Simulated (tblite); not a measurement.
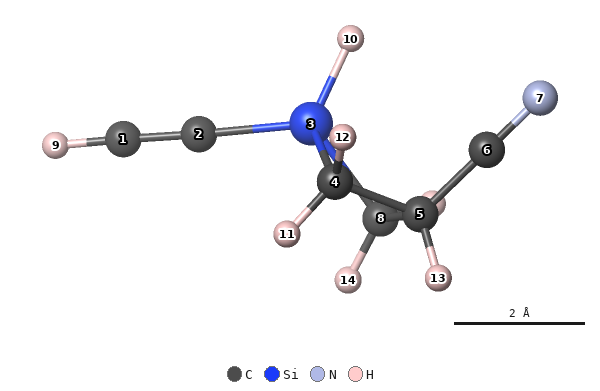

**Figure 1.** The starting structure (ball-and-stick view, seen at a tilt; atoms are numbered from 1 in the order of the input). Bond lengths as drawn: C–C 1.20 to 1.52 Å, C–H 1.07 to 1.12 Å, C–N 1.16 Å, C–Si 1.79 to 1.87 Å and H–Si 1.46 Å.

# Run report: C$_{6}$H$_{7}$NSi, geometry relaxation (part 1 of 2)

The run: geometry relaxation of C$_{6}$H$_{7}$NSi. Method and program: GFN2-xTB geometry optimisation, gas phase (tblite 0.8.0).

It belongs to a series of runs on one base structure; here: H on Si replaced by ethynyl.

The input:
```
{"job": {"kind": "relax", "xc": "GFN2-xTB", "basis": "xTB"}, "charge": 0, "multiplicity": 1}
C      3.412800     0.862200     0.030800
C      2.344300     0.341100     0.180500
Si     0.762200    -0.442800     0.454900
C     -0.581700     0.859700     0.546600
C     -1.536400    -0.022100    -0.228500
C     -2.206500    -0.935200     0.664900
N     -2.736700    -1.680500     1.376200
C     -0.360600    -0.586800    -1.001900
H      4.355400     1.354300    -0.117100
H      0.696900    -1.508100     1.449100
H     -0.290400     1.792100     0.004600
H     -0.932600     1.075200     1.593000
H     -2.262900     0.593000    -0.826200
H     -0.077600    -0.042500    -1.923100
H     -0.590600    -1.651600    -1.248200
```

The first line tells a small driver script what to run in tblite; the rest is the geometry in Å.

Run as:
```bash
OMP_NUM_THREADS=1 python <driver script> task.json out
```

The program's output:
```
step      E/eV     max force
  0    -568.49129    4.071
  1    -568.76662    5.324
  2    -568.69236    5.550
  3    -568.96031    1.789
  4    -569.02810    0.898
  5    -569.08171    2.017
  6    -569.09489    2.089
  7    -569.12828    0.372
  8    -569.13554    0.227
  9    -569.14534    0.417
 10    -569.15095    0.279
 11    -569.15563    0.179
 12    -569.15915    0.166
 13    -569.16218    0.191
 14    -569.16492    0.149
 15    -569.16813    0.140
 16    -569.17184    0.152
 17    -569.17580    0.199
 18    -569.17978    0.187
 19    -569.18399    0.151
 20    -569.18867    0.159
 21    -569.19364    0.214
 22    -569.19858    0.202
 23    -569.20358    0.170
 24    -569.20838    0.164
 25    -569.21208    0.147
 26    -569.21451    0.112
 27    -569.21635    0.109
 28    -569.21835    0.115
 29    -569.22062    0.161
 30    -569.22261    0.175
 31    -569.22388    0.103
 32    -569.22463    0.076
 33    -569.22524    0.076
 34    -569.22596    0.097
 35    -569.22681    0.111
 36    -569.22772    0.092
 37    -569.22853    0.066
 38    -569.22921    0.074
 39    -569.22992    0.084
 40    -569.23087    0.089
 41    -569.23211    0.116
 42    -569.23350    0.112
 43    -569.23471    0.089
 44    -569.23555    0.074
 45    -569.23614    0.068
 46    -569.23667    0.161
 47    -569.23732    0.095
 48    -569.23818    0.070
 49    -569.23941    0.091
 50    -569.24035    0.100
 51    -569.24186    0.087
 52    -569.24333    0.100
 53    -569.24498    0.102
 54    -569.24669    0.102
 55    -569.24835    0.103
 56    -569.24974    0.157
 57    -569.25063    0.193
 58    -569.25168    0.189
 59    -569.25247    0.133
 60    -569.25340    0.051
 61    -569.25367    0.074
 62    -569.25398    0.060
 63    -569.25439    0.053
 64    -569.25476    0.058
 65    -569.25525    0.090
 66    -569.25563    0.092
 67    -569.25592    0.050
 68    -569.25620    0.049
 69    -569.25651    0.075
 70    -569.25680    0.042
 71    -569.25704    0.045
 72    -569.25724    0.043
 73    -569.25748    0.044
 74    -569.25774    0.042
 75    -569.25792    0.029
 76    -569.25799    0.023
 77    -569.25806    0.027
 78    -569.25818    0.034
 79    -569.25841    0.068
 80    -569.25864    0.061
 81    -569.25887    0.057
 82    -569.25913    0.042
 83    -569.25951    0.051
 84    -569.26004    0.096
 85    -569.26065    0.085
 86    -569.26120    0.083
 87    -569.26167    0.047
 88    -569.26211    0.065
 89    -569.26268    0.056
 90    -569.26325    0.069
 91    -569.26374    0.055
 92    -569.26403    0.075
 93    -569.26429    0.078
 94    -569.26457    0.134
 95    -569.26498    0.058
 96    -569.26539    0.145
 97    -569.26560    0.041
 98    -569.26576    0.045
 99    -569.26596    0.095
100    -569.26623    0.103
101    -569.26662    0.144
102    -569.26705    0.094
103    -569.26724    0.186
104    -569.26743    0.039
105    -569.26759    0.036
106    -569.26774    0.076
107    -569.26795    0.092
108    -569.26821    0.023
109    -569.26830    0.057
110    -569.26833    0.015
111    -569.26835    0.016
112    -569.26837    0.013
113    -569.26840    0.014
114    -569.26841    0.008
```

Trajectory as extended XYZ (Å, eV, eV/Å), 15 of the 115 frames kept, from step=0 to step=114:
```
15
Properties=species:S:1:pos:R:3:forces:R:3 step=0 energy=-568.49129
C     3.4128    0.8622    0.0308    1.1350   0.5980  -0.1840
C     2.3443    0.3411    0.1805    1.1740   0.3210  -0.1660
Si    0.7622   -0.4428    0.4549    0.0290  -0.3880   1.0100
C    -0.5817    0.8597    0.5466   -0.3710   1.8940   2.8950
C    -1.5364   -0.0221   -0.2285   -0.3140   1.5780  -0.5740
C    -2.2065   -0.9352    0.6649   -0.6530  -0.9680   0.3810
N    -2.7367   -1.6805    1.3762    0.8480   1.2100  -1.0730
C    -0.3606   -0.5868   -1.0019   -0.9150  -3.1800  -2.3720
H     4.3554    1.3543   -0.1171   -0.6470  -0.3450   0.1010
H     0.6969   -1.5081    1.4491    0.0680  -0.0230  -0.0500
H    -0.2904    1.7921    0.0046   -0.5490  -0.6480   0.5680
H    -0.9326    1.0752    1.5930    0.1060   0.5160  -0.9050
H    -2.2629    0.5930   -0.8262    0.2340  -0.7960   0.4060
H    -0.0776   -0.0425   -1.9231   -0.4120  -0.2900   0.5830
H    -0.5906   -1.6516   -1.2482    0.2660   0.5220  -0.6200
15
Properties=species:S:1:pos:R:3:forces:R:3 step=8 energy=-569.13554
C     3.4615    0.8871    0.0219    0.2040   0.0870  -0.0400
C     2.4087    0.3322    0.1772   -0.0300  -0.1210   0.0190
Si    0.7634   -0.4344    0.4712    0.0810   0.0340  -0.0150
C    -0.5943    0.8948    0.6477   -0.0360  -0.0120  -0.0530
C    -1.5142    0.0200   -0.2334   -0.0190  -0.0630  -0.0160
C    -2.2008   -0.9115    0.6096   -0.0600  -0.0310   0.0910
N    -2.7067   -1.6397    1.3323   -0.0910  -0.0960   0.0050
C    -0.3994   -0.7029   -1.0295    0.0490  -0.0030   0.0690
H     4.3856    1.3684   -0.1232    0.0160  -0.0010  -0.0090
H     0.7129   -1.5167    1.4514    0.1020   0.0400  -0.0290
H    -0.3363    1.7880    0.0798   -0.0340   0.1200   0.1900
H    -0.9799    1.1760    1.6238   -0.1150   0.0190  -0.0840
H    -2.2646    0.5563   -0.8217    0.0970   0.0610  -0.1070
H    -0.1220   -0.0932   -1.8903   -0.0230  -0.1490  -0.0060
H    -0.6183   -1.7165   -1.3614   -0.1410   0.1150  -0.0170
15
Properties=species:S:1:pos:R:3:forces:R:3 step=16 energy=-569.17184
C     3.4968    0.8869    0.0116    0.1070   0.0470  -0.0270
C     2.4522    0.3146    0.1704   -0.1450  -0.0050  -0.0130
Si    0.7793   -0.4090    0.4654    0.0590   0.0130  -0.0360
C    -0.6073    0.9042    0.6586   -0.0400  -0.0780  -0.0280
C    -1.5149    0.0229   -0.2291    0.0110  -0.0170  -0.0960
C    -2.2270   -0.9066    0.6065    0.0020   0.0100  -0.0170
N    -2.7416   -1.6544    1.3043   -0.0140   0.0650  -0.0880
C    -0.4086   -0.7163   -1.0172    0.1170  -0.0050   0.0970
H     4.4194    1.3746   -0.1330   -0.0230  -0.0550   0.0020
H     0.7822   -1.4937    1.4447    0.0420   0.0390   0.0010
H    -0.3637    1.8335    0.1393   -0.0740  -0.0480   0.0990
H    -1.0418    1.1469    1.6248    0.0760   0.0100   0.0360
H    -2.2261    0.5609   -0.8577   -0.1020   0.0860  -0.0090
H    -0.1254   -0.1341   -1.8969   -0.0840  -0.1090   0.0420
H    -0.6778   -1.7223   -1.3361    0.0680   0.0460   0.0370
15
Properties=species:S:1:pos:R:3:forces:R:3 step=24 energy=-569.20838
C     3.5535    0.8751   -0.0236   -0.0020   0.0500  -0.0270
C     2.4688    0.3736    0.1083   -0.0620   0.0670   0.0000
Si    0.8041   -0.3453    0.4604    0.0380  -0.0630  -0.1470
C    -0.6425    0.8889    0.6966   -0.0560   0.0480   0.0480
C    -1.5286    0.0504   -0.2536    0.0770  -0.1000  -0.0160
C    -2.2985   -0.8773    0.5253   -0.0580   0.0300   0.0390
N    -2.8546   -1.6307    1.1829   -0.0640  -0.0160  -0.0200
C    -0.4109   -0.7307   -0.9857    0.1420  -0.0820   0.0010
H     4.4959    1.3266   -0.1572   -0.0200  -0.0600  -0.0160
H     0.9581   -1.4124    1.4532   -0.0800   0.0520  -0.0240
H    -0.4681    1.8795    0.2847    0.0660   0.0470  -0.0400
H    -1.0627    1.0188    1.6875   -0.0650   0.0080   0.1400
H    -2.2026    0.6202   -0.9029    0.0910   0.0060   0.0430
H    -0.1518   -0.2584   -1.9330   -0.0200  -0.0080   0.0450
H    -0.6645   -1.7703   -1.1875    0.0140   0.0210  -0.0270
15
Properties=species:S:1:pos:R:3:forces:R:3 step=33 energy=-569.22524
C     3.5722    0.8900   -0.0615    0.0670   0.0270  -0.0220
C     2.4590    0.4554    0.0637   -0.0400  -0.0260   0.0200
Si    0.8238   -0.3047    0.4465    0.0320  -0.0210  -0.0200
C    -0.6547    0.8745    0.7378   -0.0040  -0.0050  -0.0190
C    -1.5140    0.0432   -0.2465    0.0140  -0.0160  -0.0120
C    -2.3484   -0.8635    0.4884   -0.0460   0.0020  -0.0210
N    -2.9686   -1.6089    1.0961   -0.0360   0.0080  -0.0030
C    -0.3950   -0.7530   -0.9659    0.0460   0.0170   0.0350
H     4.5425    1.2765   -0.1881   -0.0050   0.0290  -0.0400
H     1.0068   -1.3495    1.4503   -0.0160  -0.0480   0.0420
H    -0.5085    1.8871    0.3683    0.0060   0.0210  -0.0010
H    -1.0796    0.9426    1.7358   -0.0050   0.0090   0.0360
H    -2.1356    0.6452   -0.9143   -0.0280  -0.0100  -0.0060
H    -0.1668   -0.3234   -1.9398    0.0120   0.0100   0.0250
H    -0.6374   -1.8034   -1.1153    0.0030   0.0050  -0.0130
15
Properties=species:S:1:pos:R:3:forces:R:3 step=41 energy=-569.23211
C     3.5746    0.9027   -0.0891   -0.0220   0.0000  -0.0050
C     2.4708    0.4561    0.0793   -0.0070  -0.0320   0.0190
Si    0.8375   -0.3113    0.4708   -0.0440  -0.0400  -0.0750
C    -0.6478    0.8636    0.7500   -0.0850   0.0210  -0.0280
C    -1.5067    0.0324   -0.2385    0.0140  -0.0300  -0.0140
C    -2.3739   -0.8609    0.4797   -0.0040  -0.0400   0.0060
N    -3.0395   -1.5855    1.0661    0.0570   0.0810  -0.0610
C    -0.3761   -0.7566   -0.9517   -0.0020   0.0150   0.0180
H     4.5355    1.3031   -0.2476   -0.0340   0.0070  -0.0250
H     0.9804   -1.3686    1.4696    0.0400  -0.0120   0.0340
H    -0.5032    1.8752    0.3749    0.0110   0.0040   0.0190
H    -1.0760    0.9371    1.7472   -0.0040   0.0020   0.0050
H    -2.1249    0.6315   -0.9170    0.0590   0.0020   0.0470
H    -0.1388   -0.3047   -1.9153   -0.0080  -0.0460   0.0590
H    -0.6164   -1.8060   -1.1231    0.0290   0.0670   0.0010
15
Properties=species:S:1:pos:R:3:forces:R:3 step=49 energy=-569.23941
C     3.5653    0.9134   -0.1461   -0.0030   0.0080  -0.0160
C     2.4768    0.4574    0.0820   -0.0090   0.0270  -0.0240
Si    0.8520   -0.3048    0.5031   -0.0410  -0.0190  -0.0100
C    -0.6550    0.8440    0.7894   -0.0890  -0.0100  -0.0140
C    -1.4885    0.0298   -0.2349    0.0050  -0.0030  -0.0550
C    -2.4235   -0.8416    0.4192    0.0130   0.0430   0.0620
N    -3.1654   -1.5262    0.9591    0.0420  -0.0110  -0.0290
C    -0.3488   -0.7691   -0.9181    0.0020  -0.0110  -0.0080
H     4.5137    1.3175   -0.3553    0.0090   0.0170  -0.0100
H     1.0454   -1.3475    1.5075   -0.0040  -0.0380   0.0510
H    -0.5350    1.8732    0.4548    0.0510  -0.0240   0.0200
H    -1.0978    0.8717    1.7821   -0.0020  -0.0020   0.0350
H    -2.0590    0.6552   -0.9283    0.0230   0.0300  -0.0250
H    -0.1069   -0.3427   -1.8903    0.0260  -0.0140   0.0190
H    -0.5777   -1.8223   -1.0688   -0.0230   0.0050   0.0040
15
Properties=species:S:1:pos:R:3:forces:R:3 step=57 energy=-569.25063
C     3.4995    0.9422   -0.2513   -0.1540  -0.0660   0.0430
C     2.4390    0.4699    0.0696    0.1770   0.0700  -0.0310
Si    0.8601   -0.3382    0.5861   -0.0280   0.0040   0.0020
C    -0.6622    0.7984    0.8579   -0.0190   0.0240  -0.0140
C    -1.4534    0.0501   -0.2469    0.0150  -0.0410  -0.0060
C    -2.4710   -0.7828    0.3305   -0.0790   0.0120  -0.0380
N    -3.2757   -1.4468    0.8030    0.1020   0.0430  -0.0330
C    -0.3096   -0.7956   -0.8633    0.0260  -0.0360  -0.0270
H     4.4235    1.3606   -0.5365   -0.0560   0.0000   0.0090
H     1.1077   -1.3505    1.6132   -0.0190   0.0020  -0.0270
H    -0.5050    1.8386    0.5821    0.0060   0.0430   0.0390
H    -1.1588    0.7838    1.8280    0.0570  -0.0090  -0.0420
H    -1.9237    0.7201   -0.9760   -0.0120  -0.0420   0.0850
H    -0.0135   -0.3974   -1.8324    0.0290  -0.0160   0.0050
H    -0.5614   -1.8444   -1.0084   -0.0440   0.0110   0.0350
```

Timing: the GFN2-xTB geometry optimisation behind this (15 atoms in its input) needed 1.3 s of wall time on one thread of Arm Neoverse N1, with a peak memory of 0.18 GiB. The host was shared with other jobs.
